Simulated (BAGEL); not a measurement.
**BN2H5 (SMILES NBN) at HF/STO-3G (density fitting with qzvpp-jkfit)**

What is the electronic atomisation energy of BN2H5 at HF/STO-3G (density fitting with qzvpp-jkfit)? 

The calculation is run with BAGEL 1.2.2.

6 further runs of the same task are left out: 6 set aside as unsound or not needed.

## Step 1: Starting point

BN2H5 has 8 atoms, charge 0, and is taken as a singlet. SMILES: `NBN`. The shape is that of a PBE0-D4/def2-TZVP optimisation.

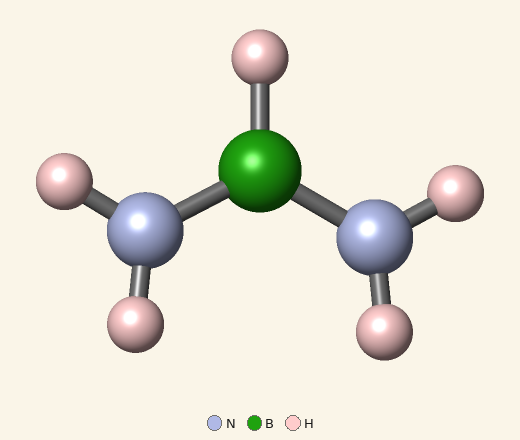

The structure, seen from a chosen angle (nitrogen light blue, boron green, hydrogen pink).

## Step 2: The energy at HF/STO-3G (density fitting with qzvpp-jkfit)

Contents of input.json:

```json
{ "bagel": [

{
  "title": "molecule",
  "basis": "sto-3g",
  "df_basis": "qzvpp-jkfit",
  "angstrom": "true",
  "geometry": [
    { "atom": "N", "xyz": [      -0.971000,       0.516500,      -0.581100 ] },
    { "atom": "B", "xyz": [       0.194200,       0.386600,       0.200500 ] },
    { "atom": "N", "xyz": [       0.848200,      -0.845200,       0.401400 ] },
    { "atom": "H", "xyz": [      -1.426800,      -0.244500,      -1.053400 ] },
    { "atom": "H", "xyz": [      -1.423900,       1.400900,      -0.713700 ] },
    { "atom": "H", "xyz": [       0.649700,       1.368600,       0.718000 ] },
    { "atom": "H", "xyz": [       1.676700,      -0.919800,       0.960900 ] },
    { "atom": "H", "xyz": [       0.545000,      -1.720300,       0.011600 ] }
  ]
},

{
  "title": "hf"
},

{
  "title": "print",
  "file": "orbitals.molden",
  "orbitals": "true"
}

]}
```

Started as:

```sh
BAGEL_NUM_THREADS=1 BAGEL input.json > input.out
```

The program printed:

```text
* using 1 threads per process

  ===============================================================
  ===============================================================

  *** Geometry ***

  { "atom" : "N", "xyz" : [     -1.834924,      0.976044,     -1.098120 ] },
  { "atom" : "B", "xyz" : [      0.366985,      0.730568,      0.378890 ] },
  { "atom" : "N", "xyz" : [      1.602866,     -1.597197,      0.758536 ] },
  { "atom" : "H", "xyz" : [     -2.696261,     -0.462038,     -1.990638 ] },
  { "atom" : "H", "xyz" : [     -2.690781,      2.647317,     -1.348698 ] },
  { "atom" : "H", "xyz" : [      1.227755,      2.586279,      1.356823 ] },
  { "atom" : "H", "xyz" : [      3.168504,     -1.738170,      1.815838 ] },
  { "atom" : "H", "xyz" : [      1.029901,     -3.250896,      0.021921 ] },

  Number of auxiliary basis functions:      319

  Since a DF basis is specified, we compute 2- and 3-index integrals:
    o Being stored without compression. Storage requirement is 0.001 GB

  Number of basis functions:       20
  Number of electrons      :       24

    * METHOD: MOLECULE                             0.06

  *** RHF ***

  === Nuclear Repulsion ===
    68.8525948158

      * DIIS with orbital gradients will be used.

  === RHF iteration (sto-3g) ===
      0       -134.79964692          0.01512053           0.00
      1       -134.83147263          0.00354356           0.00
      2       -134.83330890          0.00089091           0.00
      3       -134.83345240          0.00010327           0.00
      4       -134.83345469          0.00003245           0.00
      5       -134.83345496          0.00000323           0.00
      6       -134.83345496          0.00000038           0.00
      7       -134.83345496          0.00000005           0.00
      8       -134.83345496          0.00000001           0.00
    * SCF iteration converged.

    * Permanent dipole moment:
           (    0.174359,     0.375838,     0.197904) a.u.

    * METHOD: HF                                   0.06

    * METHOD: PRINT                                0.00

  ===============================================================
```

Wall time 0.34 s (1 thread of Intel Xeon Platinum 8488C (Sapphire Rapids), shared host).

## Step 3: The B atom, same level

Contents of input.json:

```json
{ "bagel" : [

{
  "title" : "molecule",
  "basis" : "sto-3g",
  "df_basis" : "qzvpp-jkfit",
  "angstrom" : "true",
  "geometry" : [
    { "atom" : "B", "xyz" : [    0.000000,    0.000000,    0.000000 ] }
  ]
},
{ "title" : "uhf", "nopen" : 1 },
{ "title" : "print", "file" : "orbitals.molden", "orbitals" : "true" }

]}
```

Run the same way, it converges to -24.14912 Eh (log not shown).

## Step 4: The H atom, same level

input.json, as its differences from that of step 3:

```diff
@@ -8,3 +8,3 @@
   "geometry" : [
-    { "atom" : "B", "xyz" : [    0.000000,    0.000000,    0.000000 ] }
+    { "atom" : "H", "xyz" : [    0.000000,    0.000000,    0.000000 ] }
   ]
```

Run the same way, it converges to -0.46658 Eh (log not shown).

## Step 5: The N atom

Contents of input.json:

```json
{ "bagel" : [

{
  "title" : "molecule",
  "basis" : "sto-3g",
  "df_basis" : "qzvpp-jkfit",
  "angstrom" : true,
  "geometry" : [
    { "atom" : "N", "xyz" : [    0.000000,    0.000000,    0.000000 ] }
  ]
},
{ "title" : "uhf", "charge" : 0, "nopen" : 3 },
{ "title" : "print", "file" : "orbitals.molden", "orbitals" : true }

]}
```

Run the same way, it converges to -53.71912 Eh (log not shown).

## Step 6: Results

Level: HF/STO-3G (density fitting with qzvpp-jkfit).

```
                     quantity          value
       molecule: total energy  -134.83345 Eh
      molecule: dipole moment         1.17 D
        molecule: HOMO energy       -8.11 eV
        molecule: LUMO energy       10.93 eV
      molecule: HOMO–LUMO gap       19.04 eV
         B atom: total energy   -24.14912 Eh
        B atom: dipole moment         0.00 D
                 B atom: ⟨S²⟩          0.750
         H atom: total energy    -0.46658 Eh
        H atom: dipole moment         0.00 D
                 H atom: ⟨S²⟩          0.750
         N atom: total energy   -53.71912 Eh
        N atom: dipole moment         0.00 D
                 N atom: ⟨S²⟩          3.750
electronic atomisation energy      24.849 eV
```

In words: Taking the molecule apart into free atoms costs 24.85 eV (2398 kJ/mol), before zero-point energy and without spin-orbit coupling. Hartree–Fock lacks the correlation of the bonding pairs, which as a rule makes this value much too low; in minimal bases other errors can mask that. In a minimal basis such a difference can be off by several eV, whatever the method.
